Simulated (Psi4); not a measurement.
# B3LYP/def2-SVPD run of B2PH5 (SMILES BPB)

Aim: the vertical singlet–triplet gap of B2PH5 at B3LYP/def2-SVPD, from 2 runs. 

Program for the calculation: Psi4 1.11.

### 1 Starting point

B2PH5 has 8 atoms, charge 0, and is taken as a singlet. SMILES: `BPB`. The shape is that of a GFN2-xTB optimisation.

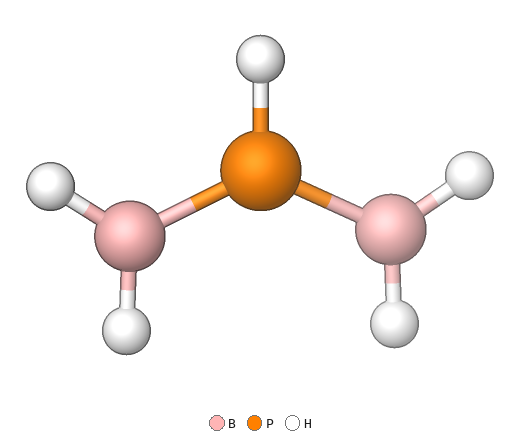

The structure, seen from a chosen angle (boron pink, phosphorus orange, hydrogen white).

### 2 Energy and gradient at B3LYP/def2-SVPD

File b2h5p.xyz:

```xyz
8
B2H5P
B     -1.222880     0.755110    -0.773190
P     -0.053230     0.244130     0.489240
B      1.289880    -0.938350     0.346080
H     -2.093210     1.493130    -0.523530
H     -1.084030     0.331020    -1.855290
H     -0.275110     0.748970     1.749410
H      1.940270    -1.226150     1.273170
H      1.498310    -1.407840    -0.705890
```

File run_ase.py:

```python
import numpy as np
from ase.calculators.psi4 import Psi4
from ase.io import read

a = read('b2h5p.xyz')
calc = Psi4(atoms=a, method='b3lyp', basis='def2-SVPD', memory='1600MB', num_threads=1, charge=0, multiplicity=1, label='calc')
calc.psi4.set_options({'puream': True, 'e_convergence': 1e-09, 'd_convergence': 1e-08, 'scf_type': 'pk', 'dft_radial_points': 99, 'dft_spherical_points': 590})
a.calc = calc

forces = a.get_forces()
print(f'energy: {a.get_potential_energy():.6f} eV')
print('forces / eV A^-1')
print(np.round(forces, 5))
```

Started as:

```
$ python run_ase.py
```

calc.dat:

```text
gradient() will perform analytic gradient computation.

   => Loading Basis Set <=

    Name: DEF2-SVPD
    Role: ORBITAL
    Keyword: BASIS

         ---------------------------------------------------------
                                   SCF
                              RKS Reference
                        1 Threads,   1525 MiB Core
         ---------------------------------------------------------

  ==> Geometry <==

    Molecular point group: c1
    Full point group: C1

    Geometry (in Angstrom), charge = 0, multiplicity = 1:

       Center              X                  Y                   Z               Mass
    ------------   -----------------  -----------------  -----------------  -----------------
         B           -1.206940593358     0.660627980870    -0.952210068724    11.009305360000
         P           -0.037290593358     0.149647980870     0.310219931276    30.973761998420
         B            1.305819406642    -1.032832019130     0.167059931276    11.009305360000
         H           -2.077270593358     1.398647980870    -0.702550068724     1.007825032230
         H           -1.068090593358     0.236537980870    -2.034310068724     1.007825032230
         H           -0.259170593358     0.654487980870     1.570389931276     1.007825032230
         H            1.956209406642    -1.320632019130     1.094149931276     1.007825032230
         H            1.514249406642    -1.502322019130    -0.884910068724     1.007825032230

  Running in c1 symmetry.

  Rotational constants: A =      1.04048  B =      0.22019  C =      0.18181 [cm^-1]
  Rotational constants: A =  31192.71536  B =   6601.26613  C =   5450.45605 [MHz]
  Nuclear repulsion =   81.814146512051963

  Charge       = 0
  Multiplicity = 1
  Electrons    = 30
  Nalpha       = 15
  Nbeta        = 15

  ==> Algorithm <==

  SCF Algorithm Type is PK.
  DIIS enabled.
  MOM disabled.
  Fractional occupation disabled.
  Guess Type is SAD.
  Energy threshold   = 1.00e-09
  Density threshold  = 1.00e-08
  Integral threshold = 1.00e-12

  ==> Primary Basis <==

  Basis Set: DEF2-SVPD
    Blend: DEF2-SVPD
    Number of shells: 46
    Number of basis functions: 104
    Number of Cartesian functions: 110
    Spherical Harmonics?: true
    Max angular momentum: 2

  ==> DFT Potential <==

   => LibXC <=

    Version 7.1.2

   => Composite Functional: B3LYP <=

    B3LYP Hyb-GGA Exchange-Correlation Functional

    Deriv               =              1
    GGA                 =           TRUE
    Meta                =          FALSE

    Exchange Hybrid     =           TRUE
    MP2 Hybrid          =          FALSE

   => Exchange Functionals <=

    0.0800   Slater exchange
    0.7200         Becke 88

   => Exact (HF) Exchange <=

    0.2000               HF

   => Correlation Functionals <=

    0.1900   Vosko, Wilk & Nusair (VWN5_RPA)
    0.8100   Lee, Yang & Parr

   => LibXC Density Thresholds  <==

    XC_HYB_GGA_XC_B3LYP:  1.00E-15

   => Molecular Quadrature <=

    Radial Scheme          =       TREUTLER
    Pruning Scheme         =           NONE
    Nuclear Scheme         =       TREUTLER

    Blocking Scheme        =         OCTREE
    BS radius alpha        =              1
    Pruning alpha          =              1
    Radial Points          =             99
    Spherical Points       =            590
    Total Points           =         447246
    Total Blocks           =           3184
    Max Points             =            256
    Max Functions          =            104
    Weights Tolerance      =       1.00E-15

  ==> Integral Setup <==

  Using in-core PK algorithm.
   Calculation information:
      Number of atoms:                   8
      Number of AO shells:              46
      Number of primitives:             78
      Number of atomic orbitals:       110
      Number of basis functions:       104

      Integral cutoff                 1.00e-12
      Number of threads:                 1

  Performing in-core PK
  Using 29817060 doubles for integral storage.
  We computed 569153 shell quartets total.
  Whereas there are 584821 unique shell quartets.

  ==> DiskJK: Disk-Based J/K Matrices <==

    J tasked:                  Yes
    K tasked:                  Yes
    wK tasked:                  No
    Memory [MiB]:              892
    Schwarz Cutoff:          1E-12

  Cached 20.0% of DFT collocation blocks in 0.236 [GiB].

  Minimum eigenvalue in the overlap matrix is 3.8929942335E-04.
  Reciprocal condition number of the overlap matrix is 4.7690621589E-05.
    Using symmetric orthogonalization.

  ==> Pre-Iterations <==

  SCF Guess: Superposition of Atomic Densities via on-the-fly atomic UHF (no occupation information).

   -------------------------
    Irrep   Nso     Nmo
   -------------------------
     A        104     104
   -------------------------
    Total     104     104
   -------------------------

  ==> Iterations <==

                        Total Energy        Delta E     RMS |[F,P]|

   @RKS iter SAD:  -393.36664337710971   -3.93367e+02   0.00000e+00
   @RKS iter   1:  -393.77388178154882   -4.07238e-01   3.89515e-03 ADIIS/DIIS
   @RKS iter   2:  -393.81079129551921   -3.69095e-02   3.37262e-03 ADIIS/DIIS
   @RKS iter   3:  -393.90751176265667   -9.67205e-02   4.63987e-04 ADIIS/DIIS
   @RKS iter   4:  -393.90922117267712   -1.70941e-03   1.07257e-04 ADIIS/DIIS
   @RKS iter   5:  -393.90931087140279   -8.96987e-05   3.47038e-05 DIIS
   @RKS iter   6:  -393.90932024631553   -9.37491e-06   6.09744e-06 DIIS
   @RKS iter   7:  -393.90932050189832   -2.55583e-07   5.81933e-07 DIIS
   @RKS iter   8:  -393.90932050533195   -3.43363e-09   1.42505e-07 DIIS
   @RKS iter   9:  -393.90932050538288   -5.09317e-11   1.16397e-07 DIIS
   @RKS iter  10:  -393.90932050550481   -1.21929e-10   8.39026e-09 DIIS
  Energy and wave function converged.

  ==> Post-Iterations <==

   Electrons on quadrature grid:
      Ntotal   =   30.0000001381 ; deviation = 1.381e-07

    Orbital Energies [Eh]
    ---------------------

    Doubly Occupied:

       1A    -77.061883     2A     -6.773202     3A     -6.773125
       4A     -6.562174     5A     -4.728009     6A     -4.726437
       7A     -4.725643     8A     -0.675487     9A     -0.524673
      10A     -0.485837    11A     -0.408980    12A     -0.369783
      13A     -0.349862    14A     -0.342769    15A     -0.273178

    Virtual:

      16A     -0.096850    17A     -0.012592    18A      0.014544
      19A      0.028450    20A      0.035189    21A      0.066027
      22A      0.072671    23A      0.083337    24A      0.100421
      25A      0.105301    26A      0.111964    27A      0.129731
      28A      0.143128    29A      0.148581    30A      0.153207
      31A      0.162845    32A      0.171275    33A      0.177681
      34A      0.203789    35A      0.238028    36A      0.243600
      37A      0.264632    38A      0.272591    39A      0.276824
      40A      0.298719    41A      0.312960    42A      0.313160
      43A      0.321717    44A      0.330370    45A      0.333153
      46A      0.350020    47A      0.353991    48A      0.363392
      49A      0.363669    50A      0.373223    51A      0.376272
      52A      0.393931    53A      0.398542    54A      0.403198
      55A      0.413781    56A      0.445169    57A      0.477072
      58A      0.495082    59A      0.509884    60A      0.579827
      61A      0.595538    62A      0.610025    63A      0.644020
      64A      0.652846    65A      0.702702    66A      0.743703
      67A      0.762059    68A      0.789691    69A      0.819417
      70A      0.824914    71A      0.827185    72A      0.906241
      73A      0.968890    74A      0.982939    75A      0.987943
      76A      0.995095    77A      1.090007    78A      1.122406
      79A      1.146237    80A      1.151605    81A      1.178327
      82A      1.212751    83A      1.290942    84A      1.445295
      85A      1.490018    86A      1.522048    87A      1.542517
      88A      1.549811    89A      1.573886    90A      1.684157
      91A      1.736976    92A      1.845284    93A      1.873575
      94A      1.989209    95A      1.991682    96A      2.001846
      97A      2.004488    98A      2.151915    99A      2.259546
     100A      2.321088   101A      2.632804   102A      2.654191
     103A      2.672470   104A      2.713509

    Final Occupation by Irrep:
              A
    DOCC [    15 ]
    NA   [    15 ]
    NB   [    15 ]

  @RKS Final Energy:  -393.90932050550481

   => Energetics <=

    Nuclear Repulsion Energy =             81.8141465120519626
    One-Electron Energy =                -702.7289669334356859
    Two-Electron Energy =                 253.8195002434339926
    DFT Exchange-Correlation Energy =     -26.8140003275550498
    Empirical Dispersion Energy =           0.0000000000000000
    VV10 Nonlocal Energy =                  0.0000000000000000
    Total Energy =                       -393.9093205055048088

Computation Completed

Properties will be evaluated at   0.000000,   0.000000,   0.000000 [a0]

Properties computed using the SCF density matrix

 Multipole Moments:

 ------------------------------------------------------------------------------------
     Multipole            Electronic (a.u.)      Nuclear  (a.u.)        Total (a.u.)
 ------------------------------------------------------------------------------------

 L = 1.  Multiply by 2.5417464519 to convert [e a0] to [Debye]
 Dipole X            :         -0.0479788            0.0018183           -0.0461606
 Dipole Y            :          0.4050531           -0.2826663            0.1223867
 Dipole Z            :          0.7225977           -0.4340362            0.2885615
 Magnitude           :                                                    0.3168234

 ------------------------------------------------------------------------------------

	total time  =         13 seconds =       0.22 minutes

         ------------------------------------------------------------
                                   SCF GRAD
         ------------------------------------------------------------

  ==> Geometry <==

    Molecular point group: c1
    Full point group: C1

    Geometry (in Angstrom), charge = 0, multiplicity = 1:

       Center              X                  Y                   Z               Mass
    ------------   -----------------  -----------------  -----------------  -----------------
         B           -1.206940593358     0.660627980870    -0.952210068724    11.009305360000
         P           -0.037290593358     0.149647980870     0.310219931276    30.973761998420
         B            1.305819406642    -1.032832019130     0.167059931276    11.009305360000
         H           -2.077270593358     1.398647980870    -0.702550068724     1.007825032230
         H           -1.068090593358     0.236537980870    -2.034310068724     1.007825032230
         H           -0.259170593358     0.654487980870     1.570389931276     1.007825032230
         H            1.956209406642    -1.320632019130     1.094149931276     1.007825032230
         H            1.514249406642    -1.502322019130    -0.884910068724     1.007825032230

  Nuclear repulsion =   81.814146512051963

  ==> Basis Set <==

  Basis Set: DEF2-SVPD
    Blend: DEF2-SVPD
    Number of shells: 46
    Number of basis functions: 104
    Number of Cartesian functions: 110
    Spherical Harmonics?: true
    Max angular momentum: 2

  ==> DirectJKGrad: Integral-Direct SCF Gradients <==

    Gradient:                    1
    J tasked:                  Yes
    K tasked:                  Yes
    wK tasked:                  No
    Integrals threads:           1
    Schwarz Cutoff:          1E-12

  ==> DFT Potential <==

   => LibXC <=

    Version 7.1.2

   => Composite Functional: B3LYP <=

    B3LYP Hyb-GGA Exchange-Correlation Functional

    Deriv               =              1
    GGA                 =           TRUE
    Meta                =          FALSE

    Exchange Hybrid     =           TRUE
    MP2 Hybrid          =          FALSE

   => Exchange Functionals <=

    0.0800   Slater exchange
    0.7200         Becke 88

   => Exact (HF) Exchange <=

    0.2000               HF

   => Correlation Functionals <=

    0.1900   Vosko, Wilk & Nusair (VWN5_RPA)
    0.8100   Lee, Yang & Parr

   => LibXC Density Thresholds  <==

    XC_HYB_GGA_XC_B3LYP:  1.00E-15

   => Molecular Quadrature <=

    Radial Scheme          =       TREUTLER
    Pruning Scheme         =           NONE
    Nuclear Scheme         =       TREUTLER

    Blocking Scheme        =         OCTREE
    BS radius alpha        =              1
    Pruning alpha          =              1
    Radial Points          =             99
    Spherical Points       =            590
    Total Points           =         447246
    Total Blocks           =           3184
    Max Points             =            256
    Max Functions          =            104
    Weights Tolerance      =       1.00E-15

  -Total Gradient:
     Atom            X                  Y                   Z
    ------   -----------------  -----------------  -----------------
       1        0.001991198955     0.000054045388     0.005401692338
       2       -0.000131795187    -0.001532433325    -0.001927564905
       3       -0.003420792145     0.003681662869     0.002977276426
       4        0.010916530396    -0.009753549873    -0.004613949199
       5       -0.002345076676     0.005614095697     0.012944296092
       6        0.002534030493    -0.006156643424    -0.015059333878
       7       -0.007649856979     0.002795112150    -0.012767944341
       8       -0.001894057672     0.005297481442     0.013044767091

	total time  =          4 seconds =       0.07 minutes
```

The script printed:

```text
energy: -10718.818579 eV
forces / eV A^-1
[[-0.10239 -0.00278 -0.27777]
 [ 0.00678  0.0788   0.09912]
 [ 0.1759  -0.18932 -0.1531 ]
 [-0.56135  0.50155  0.23726]
 [ 0.12059 -0.28869 -0.66562]
 [-0.13031  0.31659  0.77438]
 [ 0.39337 -0.14373  0.65655]
 [ 0.0974  -0.27241 -0.67079]]
```

Wall time 18 s (1 thread of Intel Xeon 6975P-C (Granite Rapids), shared host); peak memory 0.71 GiB.

(Continued in part 2 of 2.)
